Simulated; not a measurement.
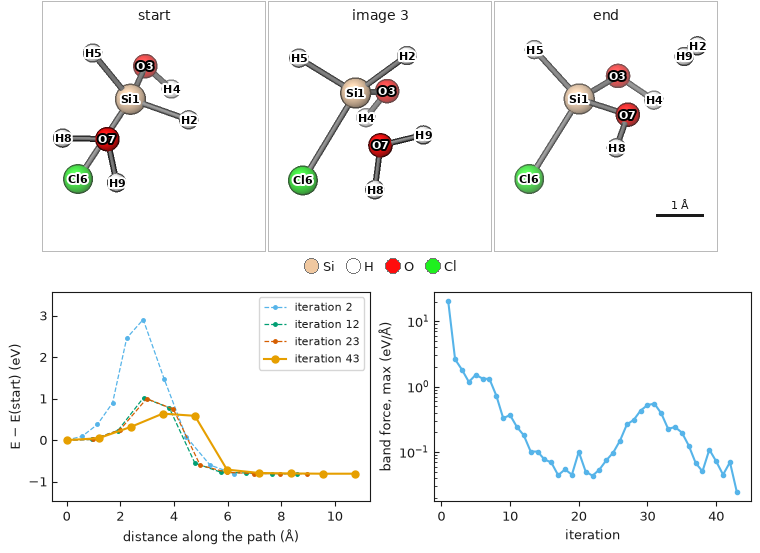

NEB run on SiH5O2Cl, made up at the start of SiH3OCl and H2O. Images are numbered from 0 (start) to 9 (end). The plot follows the band through its iterations. A ball-and-stick model, seen from a free direction.

Theory: RKS PBE0/6-31G*. Run with 8 movable images; no climbing image; force threshold 0.03 eV/Å; iteration limit 54; starting path through a guess of the saddle point.

### How did the profile develop, and is the result final?

The run is converged, with reservations. The band converged in 43 iterations. The largest component of the band force went from 20 to 0.025 eV/Å. No image climbed, so unless symmetry puts the highest image on the saddle point, the true maximum along this path can be higher. The first iteration put the highest image at 5.07 eV. The energy climbs by 0.64 eV to image 3 and then falls by 1.45 eV, so the end point sits at −0.81 eV.

Limits of the set-up: the start holds two separate molecules, 2.7 Å apart at their closest, whose relative position is a soft coordinate and is computed without a dispersion correction.

Cost: the PBE0/6-31G* path search behind this (9 atoms in its input) needed 20 min (wall time) on one thread of Arm Neoverse V1, with a peak memory of 0.17 GiB. Launch command: `dft run input.yaml --threads 1 --pin off --max-ram 2048MiB --backend cpu --events-out ev --progress --plain --runs-dir out`. The host was shared, and the program was a development build.
